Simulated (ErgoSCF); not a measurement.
# C2HF (fluoroacetylene) at 6 levels

We compute a comparison of 6 runs (HF/STO-3G, HF/3-21G, HF/def2-SVP, HF/6-311+G**, B3LYP/6-31G*, PBE0/def2-SVP) of C2HF (fluoroacetylene). 

Program for the calculation: ErgoSCF 3.8.

## 1. Starting point

C2HF: 4 atoms, total charge 0, spin state singlet. SMILES: `C#CF`. Geometry: relaxed at GFN2-xTB.

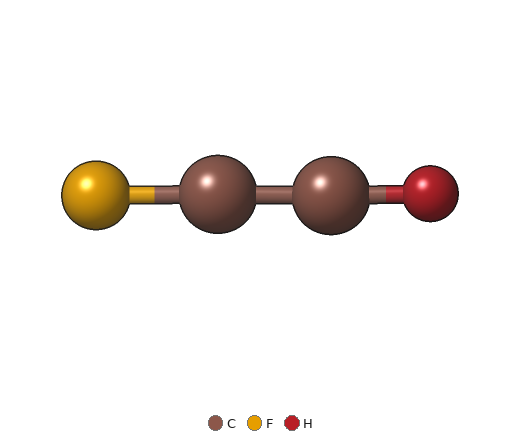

The structure, seen from a chosen angle (carbon brown, fluorine amber, hydrogen red).

## 2. A single-point energy at HF/STO-3G (run 1)

molecule.xyz reads:

```xyz
4
C2HF
C     -0.371340     0.450560    -0.298270
C      0.301510    -0.370980     0.244360
F      1.014170    -1.273690     0.813840
H     -0.944340     1.194110    -0.759930
```

run.inp reads:

```
set_nthreads("env")
scf.output_mulliken_pop = 1
scf.max_number_of_iterations = 120
basis = "STO-3G"
scf.use_diagonalization = 1
tmpdir = "."
molecule "molecule.xyz"
run "HF"
```

The basis set STO-3G is read from a file made from the Basis Set Exchange's data (not shown).

Command:

```
$ ergo < run.inp
```

Standard output:

```text
[...]
INSC SCF_general constructor, number of basis functions: 16
[...]
INSC Energy   1 =       -144.56392943563
[...]
INDE E_LUMO =          0.40196001460
[...]
INSC Energy  12 =       -173.30366156637  ( diff     -0.000000000000568 )
[...]
RESC CONVERGED after  12 iterations.
RESC FINAL ENERGY:       -173.30366156637
[...]
INSC SCF: dipole_moment_x [atomic units] =      -0.10320938
INSC SCF: dipole_moment_y [atomic units] =       0.14181949
INSC SCF: dipole_moment_z [atomic units] =      -0.08219757
[...]
```

It took 0.66 s on 1 thread of Arm Neoverse V2, shared host; peak memory 0.26 GiB.

## 3. The energy at HF/3-21G (run 2)

input.xyz reads:

```xyz
4

C     -0.371340     0.450560    -0.298270
C      0.301510    -0.370980     0.244360
F      1.014170    -1.273690     0.813840
H     -0.944340     1.194110    -0.759930
```

ergo.in reads:

```
set_nthreads(1)
molecule "input.xyz"
scf.max_number_of_iterations = 120
basis = "3-21G"
charge = 0
scf.use_diagonalization = 1
scf.output_mulliken_pop = 1
tmpdir = "."
run "HF"
```

The basis set 3-21G is read from a file made from the Basis Set Exchange's data (not shown).

Command:

```
$ ergo < ergo.in
```

Standard output:

```text
[...]
INSC SCF_general constructor, number of basis functions: 29
[...]
INSC Energy   1 =       -108.02396363333
[...]
INDE E_LUMO =          0.23902924985
[...]
INSC Energy  16 =       -174.69212431002  ( diff     -0.000000000008015 )
[...]
RESC CONVERGED after  16 iterations.
RESC FINAL ENERGY:       -174.69212431002
[...]
INSC SCF: dipole_moment_x [atomic units] =      -0.23641554
INSC SCF: dipole_moment_y [atomic units] =       0.31689129
INSC SCF: dipole_moment_z [atomic units] =      -0.18935090
[...]
```

Run time: 0.88 s. Hardware: 1 thread of Arm Neoverse V2, shared host; peak memory 0.26 GiB.

Runs 3 to 5 aren't shown in full; the table further down has their settings and results.

## 4. A single-point energy at PBE0/def2-SVP (run 6)

job.ego reads:

```
set_nthreads(1)
molecule_inline Angstrom
C  -0.371340 0.450560 -0.298270
C  0.301510 -0.370980 0.244360
F  1.014170 -1.273690 0.813840
H  -0.944340 1.194110 -0.759930
EOF
XC.sparse_mode = 0
XC.angint = 41
scf.max_number_of_iterations = 120
tmpdir = "."
scf.output_mulliken_pop = 1
scf.use_diagonalization = 1
basis = "def2-SVP"
XC.radint = 1e-11
run "PBE0"
```

The basis set def2-SVP is read from a file made from the Basis Set Exchange's data (not shown).

Command:

```
$ ergo < job.ego
```

Standard output:

```text
[...]
INDF Weighted mixed functional:
[...]
INSC Energy   1 =        -76.10601291789
[...]
INDE E_LUMO =          0.06711568203
[...]
INSC Energy  28 =       -176.21765224094  ( diff      0.000000000000682 )
[...]
RESC CONVERGED after  28 iterations.
RESC FINAL ENERGY:       -176.21765224094
[...]
INSC SCF: dipole_moment_x [atomic units] =      -0.11958265
INSC SCF: dipole_moment_y [atomic units] =       0.16407832
INSC SCF: dipole_moment_z [atomic units] =      -0.09605314
[...]
```

Run time: 11 s. Hardware: 1 thread of Arm Neoverse V2, shared host; peak memory 0.26 GiB.

## 5. The series

```csv
run,level,integration grid,radint,energy (Eh),dipole moment (D),wall time
1,HF/STO-3G,–,–,-173.303662,0.49,0.66 s
2,HF/3-21G,–,–,-174.692124,1.11,0.88 s
3,HF/def2-SVP,–,–,-175.506823,0.96,4.8 s
4,HF/6-311+G**,–,–,-175.695345,1.04,12 s
5,B3LYP/6-31G* (spherical functions),Turbo,1e-11,-176.533508,0.53,10 s
6,PBE0/def2-SVP,Turbo,1e-11,-176.217652,0.57,11 s
```

## 6. What came out

| quantity | value |
| --- | --- |
| run 6: total energy | -176.21765 Eh |
| run 6: dipole moment | 0.57 D |

What this shows: The dipole moment (its size) runs from 0.49 D (HF/STO-3G) to 1.11 D (HF/3-21G). Totals of different functionals can't be ranked against each other. In run 1 the basis is minimal, so the values are rough. All runs together took 39 s, the longest 12 s.
